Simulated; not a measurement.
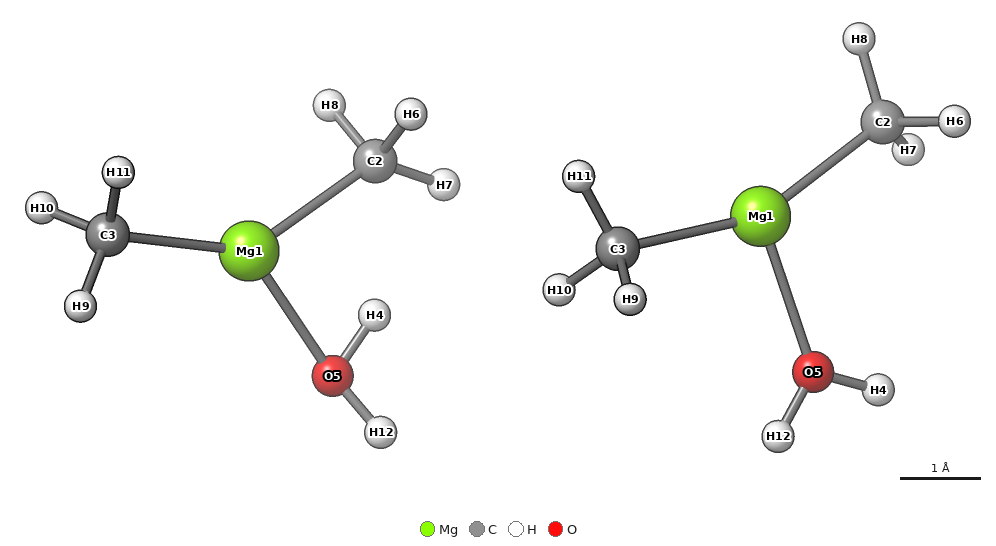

Two geometries of C2H8MgO (started from a transition state, displaced along its imaginary mode), drawn at one scale. One is the start of a relaxation, the other its converged end. The picture is a ball-and-stick view, seen at a tilt.

These are results of an electronic-structure code, RKS PBE0-D4/def2-TZVP, not measurements. Settings: force threshold 0.005 eV/Å; at most 200 steps.

Q: Which geometry has the lower energy?

A: The right one is the relaxed one. The largest move after the best rigid fit is that of H12, 1.33 Å. Largest moves by element: H 1.33 Å, C 0.50 Å, Mg 0.47 Å, O 0.39 Å. Among the contacts that change: Mg1–O5 2.073 → 2.115 Å, Mg1–C2 2.140 → 2.107 Å, H4–O5 0.942 → 0.960 Å, C2–H7 1.115 → 1.098 Å. Bond angles that change, for instance: Mg1–O5–H4 75.3° → 125.8°, C3–Mg1–O5 136.0° → 101.2°, Mg1–O5–H12 145.4° → 125.0°. Among other motions, groups turn about Mg1–C2 by about 40°, Mg1–C3 by about 40°. Over 40 accepted moves (49 points after the start) the energy falls by 6.22 kcal/mol. The largest force component goes from 2.2 to 0.0034 eV/Å. The line search rejected the trial steps at points 12, 14, 25, 26, 31, 33, 34, 37 and more of the run, counted from 0. The forces were under the threshold at step 13 (counted from 0), but the run went on from there.

The PBE0-D4/def2-TZVP run behind this (12 atoms in its input) took 82 s of wall time on 4 threads of Intel Xeon Platinum 8375C. The command was `dft run in.yaml --threads 4 --pin off --events-out ev --progress --plain --max-ram 9574MiB`. The host was shared, and the program was a development build.
